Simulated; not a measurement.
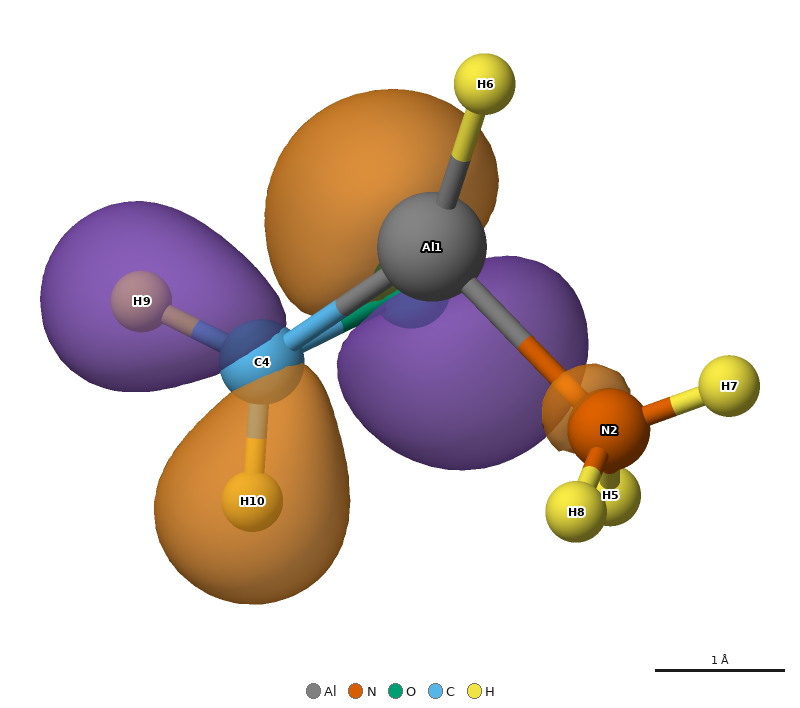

Figure. CH6AlNO. The HOMO−1 at ±0.1 Å⁻³ᐟ² (orange and purple are the two phases), seen at a tilt.

The product side of a reaction path; geometry: PBE0-D4/def2-TZVP.

Computed with an electronic-structure code, RKS PBE0-D4/def2-TZVPP.

```xyz
10

Al   -0.6974    0.3784    0.4940
N     1.1681    0.9560   -0.0638
O    -1.1768   -0.3930   -0.9939
C    -0.8199   -1.4401   -0.0224
H     1.2459    0.4707   -0.9559
H    -1.2738    1.5704    1.3601
H     1.2883    1.9502   -0.2290
H     1.9213    0.6431    0.5392
H    -1.6714   -2.0748    0.2335
H     0.0158   -2.0609   -0.3618
```

Where does this orbital lie, and at what energy?

Answer. It lies mainly on O3 (about 65 %), C4 (about 10 %), H10 (about 5 %) and H9 (about 5 %). Its energy is −6.59 eV.

The PBE0-D4/def2-TZVPP run behind this (10 atoms in its input) took 1.9 s on 4 threads of Arm Neoverse V1. The host was shared, and the program was a development build.
